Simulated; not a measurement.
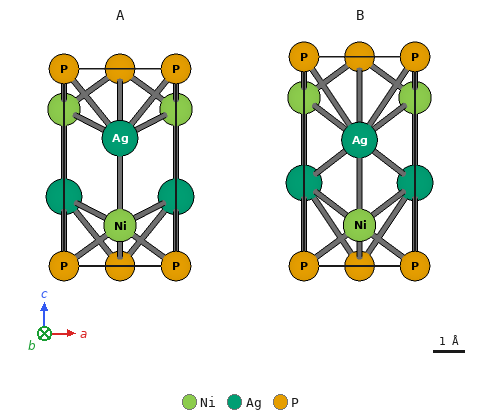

Two geometries of a crystal of NiAgP (built on the matlockite type) (coarse preliminary run), drawn at one scale. One is the start of a relaxation, the other its converged end. The picture is a ball-and-stick view of the cell of the calculation, seen along the b axis.

The calculation used DFT PBE, scalar-relativistic, plane waves, PAW. Set-up: plane-wave cutoff 420 eV; k-point mesh 6 × 6 × 4; occupations gaussian; smearing width 0.1 eV; no spin polarisation; cell and atoms relaxed; force threshold 0.04 eV/Å; at most 70 steps.

Q: Which of the two is the end point?

A: Structure B is the relaxed one. Case: matlockite type (P4/nmm, No. 129). The largest moves relative to the cell, 0.31 Å, are those of Ag atoms. By element the largest moves are Ag 0.31 Å, Ni 0.07 Å. P stays in place. The volume changes by +4.3 %, with a = b 3.648 → 3.617 Å (−0.9 %), c 6.420 → 6.812 Å (+6.1 %). Among the contacts that change: Ag–P 2.902 → 3.257 Å, Ag–Ag 3.208 → 2.913 Å, Ag–Ni 2.744 → 2.906 Å, Ag–Ni 2.844 → 2.775 Å. Bond angles that change, for instance: Ni–Ag–Ni 140.1° → 123.3°, Ni–Ag–Ni 110.0° → 118.4°, Ni–Ag–Ni 83.3° → 77.0°. The space group stays P4/nmm (No. 129). Over 4 accepted moves (6 points after the start) the energy falls by 82.9 meV per atom. Largest force component: 1.4 eV/Å at the start, 0.0055 eV/Å at the end. Pressure: 5.48 GPa at the start and −0.02 GPa at the end. The line search rejected the trial step at point 4 of the run, counted from 0. The SCF was repeated once at an unchanged geometry on a basis and grid sized afresh for the cell, which shifted the energy by 0.3 meV per atom at most. The run took 70 s on 1 thread of Arm Neoverse V2, with other jobs on the host, peak memory 0.42 GiB.

Limits of the set-up: an element that often carries a moment was run without spin polarisation.
